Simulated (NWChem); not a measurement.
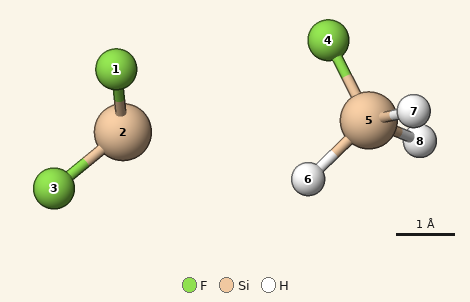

*The input geometry (ball-and-stick view, seen at a tilt; atoms are numbered from 1 in the order of the input).*

Bond lengths as drawn: F–Si 1.60 Å and H–Si 1.48 Å.

# Single-point calculation, with input and output: Si2H3F3

- system: Si2H3F3
- method: HF/cc-pVDZ, RHF (NWChem 7.3.0)

**Input**
```
start f3h3si2
title "F3H3Si2"
memory total 2200 mb
geometry noautosym nocenter noautoz
  F      0.166300     1.246800     0.229400
  Si    -0.594900    -0.046400    -0.330100
  F      0.428600    -1.200400     0.100700
  F     -2.549780     2.672450    -2.417390
  Si    -2.047010     2.030480    -3.793940
  H     -1.257510     0.816270    -3.480910
  H     -1.208610     3.030470    -4.495670
  H     -3.235490     1.683720    -4.607920
end
basis "ao basis" spherical bse
  * library cc-pVDZ
end
scf
  thresh 1e-08
  maxiter 80
  print low
end
task scf energy
```

Machine: 1 thread of AMD EPYC (Zen 5), 16 GiB of memory available, shared host.

Run as:
```bash
nwchem f3h3si2.nw > f3h3si2.out
```

**What the program printed**
```
Northwest Computational Chemistry Package (NWChem) 7.3.0
             --------------------------------------------------------

           Job information
           ---------------

    nwchem branch   = 7.3.0
    use scalapack   = T
    input           = f3h3si2.nw
    prefix          = f3h3si2.
    data base       = ./f3h3si2.db
    status          = startup
    nproc           =        1

           Memory information
           ------------------

    heap     =     72089598 doubles =      550.0 Mbytes
    stack    =     72089595 doubles =      550.0 Mbytes
    global   =    144179200 doubles =     1100.0 Mbytes (distinct from heap & stack)
    total    =    288358393 doubles =     2200.0 Mbytes
    verify   = yes
    hardfail = no

           Directory information
           ---------------------

  0 permanent = .
  0 scratch   = .

                                NWChem Input Module
                                -------------------

                                      F3H3Si2
                                      -------

 Scaling coordinates for geometry "geometry" by  1.889725989
 (inverse scale =  0.529177249)

                             Geometry "geometry" -> ""
                             -------------------------

 Output coordinates in angstroms (scale by  1.889725989 to convert to a.u.)

  No.       Tag          Charge          X              Y              Z
 ---- ---------------- ---------- -------------- -------------- --------------
    1 F                    9.0000     0.16630000     1.24680000     0.22940000
    2 Si                  14.0000    -0.59490000    -0.04640000    -0.33010000
    3 F                    9.0000     0.42860000    -1.20040000     0.10070000
    4 F                    9.0000    -2.54978000     2.67245000    -2.41739000
    5 Si                  14.0000    -2.04701000     2.03048000    -3.79394000
    6 H                    1.0000    -1.25751000     0.81627000    -3.48091000
    7 H                    1.0000    -1.20861000     3.03047000    -4.49567000
    8 H                    1.0000    -3.23549000     1.68372000    -4.60792000

      Atomic Mass
      -----------

      F                 18.998400
      Si                27.976930
      H                  1.007825

 Effective nuclear repulsion energy (a.u.)     259.7614201306

            Nuclear Dipole moment (a.u.)
            ----------------------------
        X                 Y               Z
 ---------------- ---------------- ----------------
  -113.9169722696   109.1831330792  -168.3871900548

            XYZ format geometry
            -------------------
     8
 geometry
 F                     0.16630000     1.24680000     0.22940000
 Si                   -0.59490000    -0.04640000    -0.33010000
 F                     0.42860000    -1.20040000     0.10070000
 F                    -2.54978000     2.67245000    -2.41739000
 Si                   -2.04701000     2.03048000    -3.79394000
 H                    -1.25751000     0.81627000    -3.48091000
 H                    -1.20861000     3.03047000    -4.49567000
 H                    -3.23549000     1.68372000    -4.60792000

 ==============================================================================
                                internuclear distances
 ------------------------------------------------------------------------------
       center one      |      center two      | atomic units |  angstroms
 ------------------------------------------------------------------------------
    2 Si               |   1 F                |     3.02641  |     1.60151
    3 F                |   2 Si               |     3.02643  |     1.60152
    5 Si               |   4 F                |     3.02344  |     1.59994
    6 H                |   5 Si               |     2.80011  |     1.48176
    7 H                |   5 Si               |     2.79993  |     1.48166
    8 H                |   5 Si               |     2.79992  |     1.48165
 ------------------------------------------------------------------------------
                         number of included internuclear distances:          6
 ==============================================================================

 ==============================================================================
                                 internuclear angles
 ------------------------------------------------------------------------------
        center 1       |       center 2       |       center 3       |  degrees
 ------------------------------------------------------------------------------
    1 F                |   2 Si               |   3 F                |   100.61
    4 F                |   5 Si               |   6 H                |   108.33
    4 F                |   5 Si               |   7 H                |   108.33
    4 F                |   5 Si               |   8 H                |   108.33
    6 H                |   5 Si               |   7 H                |   110.59
    6 H                |   5 Si               |   8 H                |   110.59
    7 H                |   5 Si               |   8 H                |   110.59
 ------------------------------------------------------------------------------
                            number of included internuclear angles:          7
 ==============================================================================

 Summary of "ao basis" -> "" (spherical)
 ------------------------------------------------------------------------------
       Tag                 Description            Shells   Functions and Types
 ---------------- ------------------------------  ------  ---------------------
 *                          cc-pVDZ                   on all atoms

                      Basis "ao basis" -> "ao basis" (spherical)
                      -----
  [basis functions not shown]

 Summary of "ao basis" -> "ao basis" (spherical)
 ------------------------------------------------------------------------------
       Tag                 Description            Shells   Functions and Types
 ---------------- ------------------------------  ------  ---------------------
 F                          cc-pVDZ                  6       14   3s2p1d
 Si                         cc-pVDZ                  8       18   4s3p1d
 H                          cc-pVDZ                  3        5   2s1p

                                 NWChem SCF Module
                                 -----------------

                                      F3H3Si2

  ao basis        = "ao basis"
  functions       =    93
  atoms           =     8
  closed shells   =    29
  open shells     =     0
  charge          =   0.00
  wavefunction    = RHF
  input vectors   = atomic
  output vectors  = ./f3h3si2.movecs
  use symmetry    = F
  symmetry adapt  = F

 Forming initial guess at       0.0s

 Starting SCF solution at       0.7s

       Final RHF  results
       ------------------

         Total SCF energy =   -878.054889515219
      One-electron energy =  -1739.617935234380
      Two-electron energy =    601.801625588567
 Nuclear repulsion energy =    259.761420130595

        Time for solution =     19.8s

 Task  times  cpu:       20.5s     wall:       20.5s
 Total times  cpu:       20.6s     wall:       20.6s
```

**Results in brief**

| quantity | value |
| --- | --- |
| outcome | converged |
| total energy | −878.054890 hartree |
| basis functions | 93 |
| wall time | 21 s |
| peak memory | 0.099 GiB |
